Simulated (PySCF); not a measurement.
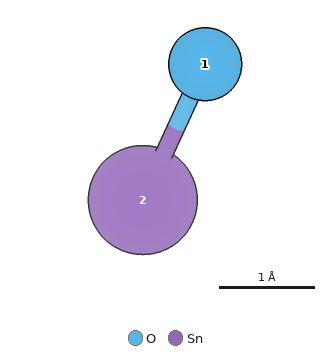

**Figure 1.** The structure (ball-and-stick view, seen at an oblique angle; atoms are numbered from 1 in the order of the input). Sticks mark near contacts. Bond lengths as drawn: O–Sn 1.80 Å.

# Calculation of the molecule and its ions of SnO

System: SnO (tin(ii) oxide), SMILES [O]=[Sn].
Method: ADC(3)/def2-QZVP, RHF, core potentials def2-svp (PySCF 2.14.0).

The geometry comes from this level: GFN2-xTB.

## Log
```
PySCF version 2.14.0

[INPUT] num. atoms = 2
[INPUT] num. electrons = 30
[INPUT] charge = 0
[INPUT] spin (= nelec alpha-beta = 2S) = 0
[INPUT] symmetry False subgroup None
[INPUT] Mole.unit = bohr
[INPUT] Symbol           X                Y                Z      unit          X                Y                Z       unit  Magmom
[INPUT]  1 O      0.000000000000   0.000000000000   0.000000000000 AA    0.000000000000   0.000000000000   0.000000000000 Bohr   0.0
[INPUT]  2 Sn     0.000000000000   0.000000000000   1.803579871017 AA    0.000000000000   0.000000000000   3.408272000000 Bohr   0.0

nuclear repulsion = 51.6390710600562
number of shells = 39
number of NR pGTOs = 228
number of NR cGTOs = 139
basis = def2-qzvp
ecp = {'Sn': 'def2-svp'}

******** <class 'pyscf.scf.hf.RHF'> ********
method = RHF
initial guess = minao
damping factor = 0
level_shift factor = 0
DIIS = <class 'pyscf.scf.diis.CDIIS'>
diis_start_cycle = 1
diis_space = 8
diis_damp = 0
SCF conv_tol = 1e-09
SCF conv_tol_grad = None
SCF max_cycles = 50
direct_scf = True
direct_scf_tol = 1e-13
Set gradient conv threshold to 3.16228e-05
Initial guess from minao.
init E= -250.869781691074
  HOMO = -0.819268654874964  LUMO = -0.51143205646308  gap/eV = 8.37666
cycle= 1 E= -287.718321060348  delta_E= -36.8  |g|= 2.18  |ddm|= 35.1
  HOMO = -0.199942776488035  LUMO = 0.0458520254026861  gap/eV = 6.68842
cycle= 2 E= -288.035218641853  delta_E= -0.317  |g|= 1.18  |ddm|= 2.62
  HOMO = -0.395609625396634  LUMO = 0.0066905437765389  gap/eV = 10.94715
cycle= 3 E= -288.193841535079  delta_E= -0.159  |g|= 0.416  |ddm|= 0.784
  HOMO = -0.368044120440334  LUMO = 0.00611295274759894  gap/eV = 10.18133
cycle= 4 E= -288.220639202425  delta_E= -0.0268  |g|= 0.163  |ddm|= 0.225
  HOMO = -0.383301141665907  LUMO = 0.00659088991901766  gap/eV = 10.60950
cycle= 5 E= -288.225355652469  delta_E= -0.00472  |g|= 0.0134  |ddm|= 0.0848
  HOMO = -0.383548515462678  LUMO = 0.0064915180741008  gap/eV = 10.61353
cycle= 6 E= -288.225425795586  delta_E= -7.01e-05  |g|= 0.00422  |ddm|= 0.0188
  HOMO = -0.384001767147222  LUMO = 0.00637874440103376  gap/eV = 10.62279
cycle= 7 E= -288.225433817603  delta_E= -8.02e-06  |g|= 0.000996  |ddm|= 0.00675
  HOMO = -0.383937934584825  LUMO = 0.00637341030765242  gap/eV = 10.62091
cycle= 8 E= -288.22543454746  delta_E= -7.3e-07  |g|= 0.000478  |ddm|= 0.00175
  HOMO = -0.383834747513813  LUMO = 0.00637539827879461  gap/eV = 10.61816
cycle= 9 E= -288.225434745238  delta_E= -1.98e-07  |g|= 0.000149  |ddm|= 0.000881
  HOMO = -0.383783964548183  LUMO = 0.00637716416052842  gap/eV = 10.61683
cycle= 10 E= -288.225434779586  delta_E= -3.43e-08  |g|= 3.45e-05  |ddm|= 0.000411
  HOMO = -0.383774223374502  LUMO = 0.00637453766293555  gap/eV = 10.61649
cycle= 11 E= -288.225434780604  delta_E= -1.02e-09  |g|= 4.49e-06  |ddm|= 8.44e-05
  HOMO = -0.383773515500163  LUMO = 0.00637425359266205  gap/eV = 10.61646
cycle= 12 E= -288.225434780616  delta_E= -1.21e-11  |g|= 7.93e-07  |ddm|= 1.39e-05
  HOMO = -0.383773486979536  LUMO = 0.00637423404857309  gap/eV = 10.61646
```

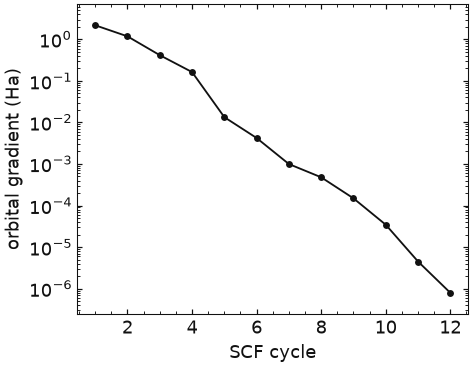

**Figure 2.** Convergence of the self-consistent field: orbital gradient against the SCF cycle. The residual falls at every step.

```
Extra cycle  E= -288.225434780616  delta_E= 1.14e-13  |g|= 3.07e-07  |ddm|= 2.6e-06
converged SCF energy = -288.225434780616

******** <class 'pyscf.adc.radc.RADC'> ********
******** ADC Orbital Information ********
Number of Frozen Occupied Orbitals: 5
Number of Frozen Virtual Orbitals: 0
Number of Active Occupied Orbitals: 10
Number of Active Virtual Orbitals: 124
*****************************************
Reference correlation energy (doubles): -0.71821204
MP3 correlation energy of reference state (a.u.) = -0.71821204

******** <class 'pyscf.adc.radc_ea.RADCEA'> ********
max_space = 12
max_cycle = 50
conv_tol = 1e-08

*************************************************************
        ADC calculation summary (doublet states only)
*************************************************************
adc(3) root 0  |  Energy (Eh) =  -0.0173965072  |  Energy (eV) =  -0.47338307  |  Spec. factor = 1.87399193  |  conv = True
adc(3) root 1  |  Energy (Eh) =  -0.0173965072  |  Energy (eV) =  -0.47338307  |  Spec. factor = 1.87399193  |  conv = True
root  energy (eV)  strength
  1    -0.4734    1.87399
  2    -0.4734    1.87399
```

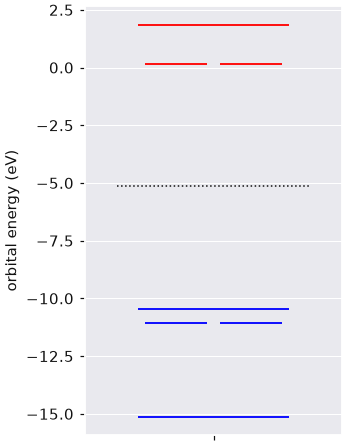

**Figure 3.** Orbital energies near the frontier (SCF reference); the dotted line parts filled from empty levels, and levels within 0.02 eV of each other stand side by side. Highest filled −10.44 eV, lowest empty 0.17 eV, 10.61 eV apart.

This output came from the following input.

## Input file (input.py)
```python
from pyscf import gto, scf, adc

mol = gto.M(
    atom='''
O      0.000000     0.000000     0.000000
Sn     0.000000     0.000000     3.408272
''',
    basis='def2-qzvp',
    max_memory=1860,
    ecp={'Sn': 'def2-svp'},
    unit='bohr',
    spin=0,
    charge=0,
    verbose=4,
)

mf = scf.RHF(mol)
mf.kernel()

myadc = adc.ADC(mf, frozen=5)
myadc.method = 'adc(3)'

myadc.method_type = 'ea'
e, vec, osc, x = myadc.kernel(nroots=2)

roots = e * 27.211386
print('root  energy (eV)  strength')
for i, (w, f) in enumerate(zip(roots, osc), 1):
    print('%3d %10.4f %10.5f' % (i, w, f))
```

Launch command:
```bash
OMP_NUM_THREADS=1 python input.py
```

## Results in brief

- outcome: converged
- SCF energy: −288.225435 hartree
- correlation energy: −0.718212 hartree
- basis functions: 139
- HOMO of the SCF reference: −10.44 eV
- LUMO of the SCF reference: 0.17 eV
- hardware: 1 thread of Arm Neoverse V1, 24 GiB of memory available, shared host
- wall time: 4.5 min
- peak memory: 1.8 GiB
